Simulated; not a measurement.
## Electronic structure of C₂H₅NSSi (SMILES N[SiH2]C1=CS1) in real space

The calculation's input:

```
crystal:
  periodic: [false, false, false]
  atoms:
    - { symbol: "N", position_ang: [-0.8559, 0.2636, 1.4872] }
    - { symbol: Si, position_ang: [-0.3477, 0.7575, -0.0651] }
    - { symbol: C, position_ang: [0.5807, -0.4522, -0.8034] }
    - { symbol: C, position_ang: [1.6772, -1.286, -0.7665] }
    - { symbol: S, position_ang: [0.7417, -1.3547, -2.2403] }
    - { symbol: H, position_ang: [-1.5355, -0.4666, 1.3732] }
    - { symbol: H, position_ang: [-1.4412, 1.0694, 1.8536] }
    - { symbol: H, position_ang: [-1.54, 1.0771, -0.8257] }
    - { symbol: H, position_ang: [0.3832, 2.0502, 0.18] }
    - { symbol: H, position_ang: [2.4207, -1.7093, -0.1903] }
basis:
  gaussian:
    orbitals: def2-TZVP
hamiltonian:
  xc: r2scan
output:
  orbitals: {}
```

Command:

```sh
python c2h5nssi.py
```

Computed with SCF r2SCAN, Gaussian basis.

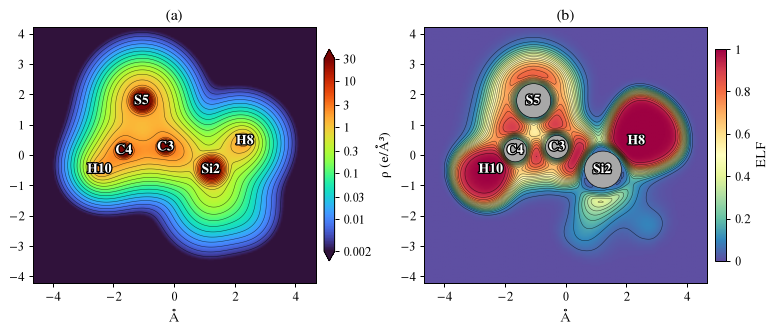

Figure 1. (a) total electron density; (b) electron localisation function on the plane of atoms C3, C4 and S5. Grey discs cover the atomic cores in the ELF map.

What do the fields say about this system?

The plane passes through Si, C, S and H nuclei.
C–C (1.38 Å): ρ is about 2.1 e/Å³ halfway; the ELF peaks at about 0.85 between the atoms (localised, covalent bonding).
C–Si (1.69 Å): ρ at the midpoint is about 1.2 e/Å³; the ELF peaks at about 0.95 between the atoms (localised, covalent bonding).
C–S (1.70 Å): the density is about 1.4 e/Å³ at the midpoint; the ELF peaks at about 0.80 between the atoms (localised, covalent bonding).
C–S (1.75 Å): the density is about 1.3 e/Å³ at the midpoint; the ELF peaks at about 0.75 between the atoms, as expected for a shared electron pair.
C–H (1.03 Å): ρ is about 2.2 e/Å³ halfway; the ELF climbs to about 1 towards the hydrogen, as it does in any bond to H: an ordinary covalent bond to hydrogen.
The ELF also peaks beside S5, away from the bonds: lone-pair regions.

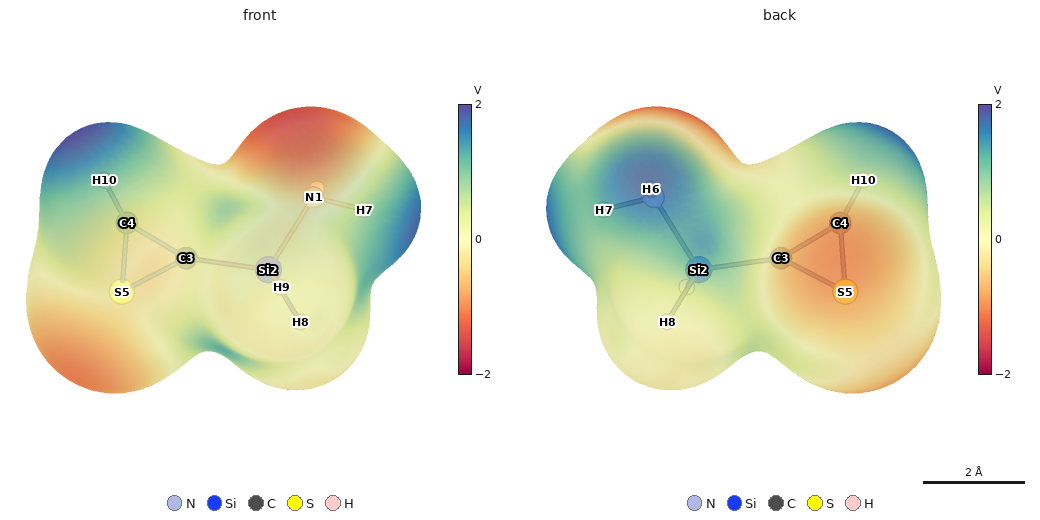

Figure 2. The molecular electrostatic potential painted on the density surface at 0.002 e/bohr³, seen from the front and from behind; red is negative and blue positive.

Where is the surface potential most negative and most positive?

The most negative region (about −1.5 V) lies over N1, the most positive (about +1.9 V) over H10. N1 is a likely acceptor of a hydrogen bond.

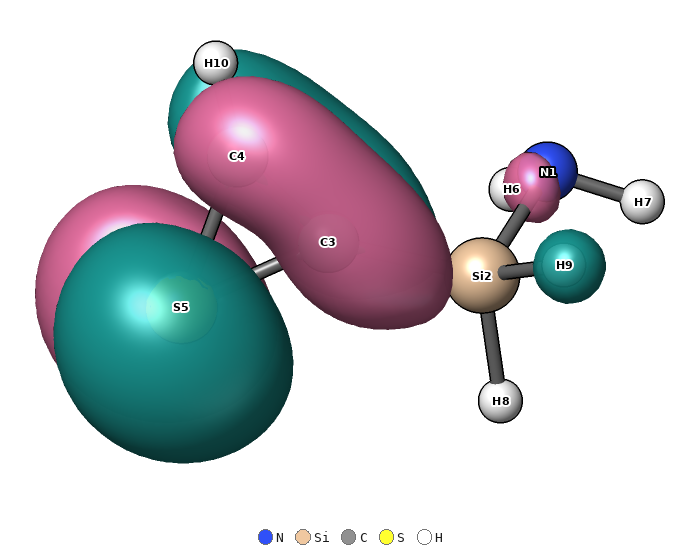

Figure 3. The HOMO at ±0.08 Å⁻³ᐟ² (teal and pink are the two phases), seen at a tilt.

Where does this orbital lie, and at what energy?

By Hirshfeld shares it lies mainly on S5 (about 65 %), C3 (about 15 %) and C4 (about 15 %). Its energy is −4.37 eV.

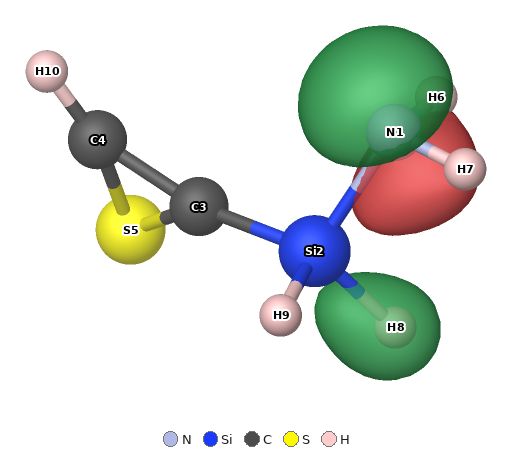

Figure 4. The HOMO−1 at ±0.2 Å⁻³ᐟ² (green and red are the two phases), seen at a tilt.

Where does this orbital lie, and at what energy?

By Hirshfeld shares it lies mainly on N1 (about 65 %), Si2 (about 15 %) and H8 (about 10 %). Its energy is −6.70 eV.

Time and hardware: the run behind this (10 atoms in its input) needed 15 s of wall time on one thread of Arm Neoverse V1. The host was shared, and the program was a development build.
